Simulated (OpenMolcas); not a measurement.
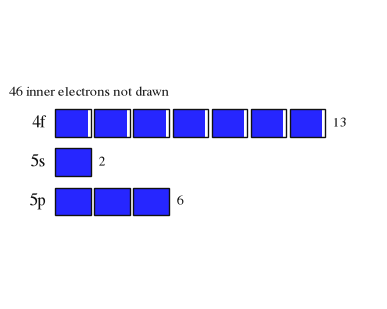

Figure 1. The outer shells of the leading configuration of the lowest level: a box for each of the 2l + 1 orbitals, shaded by the share of the shell that is filled, with the electron count at the right.

## Multiconfigurational calculation for Tm²⁺ complex

System: Tm²⁺ with 6 ligands (Cl; octahedron, 2.79 Å), neutralised by 6 outer point charges of +0.67 e, whose field is part of the energies.
Method: state-averaged SS-CASPT2, IPEA shift 0.25, imaginary shift 0.1 hartree, closed shells 5s 5p of the metal and the valence shells of the ligands correlated, active space 13 electrons in the shell 4f, basis ANO-RCC-VDZP on the metal and ANO-RCC-VDZP on the ligands, DKH2 scalar Hamiltonian, spin-orbit coupling by RASSI with atomic mean-field integrals (OpenMolcas).

**Input**
```
&GATEWAY
Coord
7

Tm 0.0 0.0 0.0
Cl 2.790000 0.000000 0.000000
Cl 0.000000 2.790000 0.000000
Cl -2.790000 0.000000 0.000000
Cl 0.000000 -2.790000 0.000000
Cl 0.000000 0.000000 2.790000
Cl 0.000000 0.000000 -2.790000
Basis=Tm.ANO-RCC-VDZP,Cl.ANO-RCC-VDZP
Group=XYZ
NoMove
AngMom=0.0 0.0 0.0
AMFI
RICD
XField
3 Angstrom 0
5.990000 0.000000 0.000000 0.666667
0.000000 5.990000 0.000000 0.666667
0.000000 0.000000 5.990000 0.666667
&SEWARD
&RASSCF
FileOrb=start.orb
Symmetry=2
Spin=2
nActEl=13 0 0
Inactive=42 39
Ras2=0 7
CIRoot=7 7 1
SDav=7
CIMx=300
Iter=150 100
PrWF=0.3
OrbListing=Nothing
MaxOrb=0
LevShft=1.0
>>> COPY $Project.JobIph JOB001
&RASSI
NrOfJobIphs=1 7
1 2 3 4 5 6 7
IphNames
JOB001
EJob
SpinOrbit
DIPRint=1.0
SOCoupling=1000.0
Subsets=2
Property=9
'ANGMOM' 1 'ANGMOM' 2 'ANGMOM' 3 'MLTPL  1' 1 'MLTPL  1' 2 'MLTPL  1' 3
'AMFI' 1 'AMFI' 2 'AMFI' 3
SOProperty=3
'ANGMOM' 1 'ANGMOM' 2 'ANGMOM' 3
>>> COPY JOB001 $Project.JobIph
&CASPT2
Multistate=7 1 2 3 4 5 6 7
NoMult
Frozen=29 24
IPEA=0.25
Imaginary=0.1
MaxIter=60
WThr=0.0 0.3 0.05
PrWF=0.5
NoMix
```

The file start.orb holds starting orbitals from an earlier step. A driver script formed the levels outside the program, from RASSI's spin-orbit matrix and the CASPT2 energies (for multi-state variants, the effective Hamiltonian), averaged over the components of each term or state. The log and the time are those of the CASPT2 step.

Hardware: 1 thread of Arm Neoverse V2, 24 GiB of memory available, shared host.

Run as:
```bash
OMP_NUM_THREADS=1 MOLCAS_MEM=2457 MOLCAS_PROJECT=a pymolcas a.inp > a.log  # once for each step of the input, in one work folder
```

**Output (extracts)**
```
--- CASPT2 ---
Orbital specifications:
      -----------------------

      Symmetry species                           1   2
                                                ag  au
      Frozen orbitals                           29  24
      Inactive orbitals                         13  15
      Active orbitals                            0   7
      Secondary orbitals                        48  40
      Deleted orbitals                           0   0
      Number of basis functions                 90  86
Type of calculation                        SS-CASPT2
      Fock operator                              state-specific
      IPEA shift                                 0.25
      Real shift                                 0.00
      Imaginary shift                            0.10
      The input orbitals will be transformed to quasi-canonical
Reference energy:      -16321.7180296446
      E2 (Non-variational):      -1.9892460306
      Shift correction:          -0.0021833057
      E2 (Variational):          -1.9914293363
      Total energy:          -16323.7094589809
      Residual norm:              0.0000002107
      Reference weight:           0.63623
      Contributions to the CASPT2 correlation energy
      Active & Virtual Only:         -0.5671607135
      One Inactive Excited:          -0.3313018430
      Two Inactive Excited:          -1.0907834741
Reference energy:      -16321.7180296445
      E2 (Non-variational):      -1.9892463294
      Shift correction:          -0.0021833091
      E2 (Variational):          -1.9914296385
      Total energy:          -16323.7094592831
      Residual norm:              0.0000002107
      Reference weight:           0.63623
      Contributions to the CASPT2 correlation energy
      Active & Virtual Only:         -0.5671608470
      One Inactive Excited:          -0.3313020011
      Two Inactive Excited:          -1.0907834813
::    CASPT2 Root  1     Total energy: -16323.70945898
::    CASPT2 Root  2     Total energy: -16323.70945928
::    CASPT2 Root  3     Total energy: -16323.70946852
::    CASPT2 Root  4     Total energy: -16323.70896485
::    CASPT2 Root  5     Total energy: -16323.70887317
::    CASPT2 Root  6     Total energy: -16323.70899870
::    CASPT2 Root  7     Total energy: -16323.70846224
```

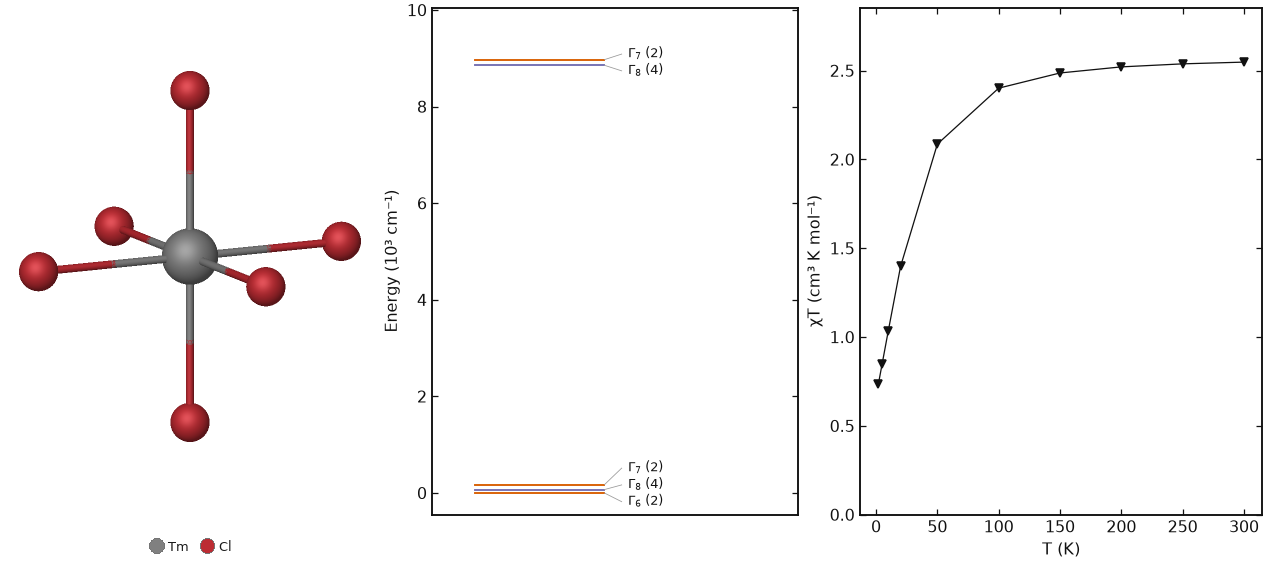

Figure 2. Tm²⁺ (4f¹³) with 6 ligands, Cl⁻, at 2.79 Å (arrangement: octahedron, Oh), neutralised by outer point charges of +0.67 e, and its levels and susceptibility. Labels give the representation in O, Td, D4 or D3 as the site allows (double group for half-integer spin) where it could be assigned and, in brackets, the degeneracy; spin-free states, where drawn, share the zero of the spin-orbit levels. Powder susceptibility by Van Vleck's formula. The ground level is Γ₆, a Kramers doublet, 100 % from states of spin multiplicity 2. Its principal g values are 2.66, 2.66 and 2.66, isotropic. The next level lies at 71 cm⁻¹ (Γ₈). The lowest J multiplet spreads over 174 cm⁻¹. χT is 0.738 cm³ K mol⁻¹ at 2 K and 2.55 at 300 K, an effective moment of 4.52 μB.

**Key numbers**

| quantity | value |
| --- | --- |
| outcome | converged |
| energy of the lowest spin-free term | −16323.70946 hartree |
| energy of the lowest spin-orbit level | −16323.72667 hartree |
| CASPT2 correlation energy | −1.9914 hartree |
| largest spread among components of a term | 27.6 cm⁻¹ |
| lowest reference weight | 0.636 |
| wall time | 27 s |
| peak memory | 0.6 GiB |

**Remarks**

Limits: distances are set from ionic radii, not optimised.
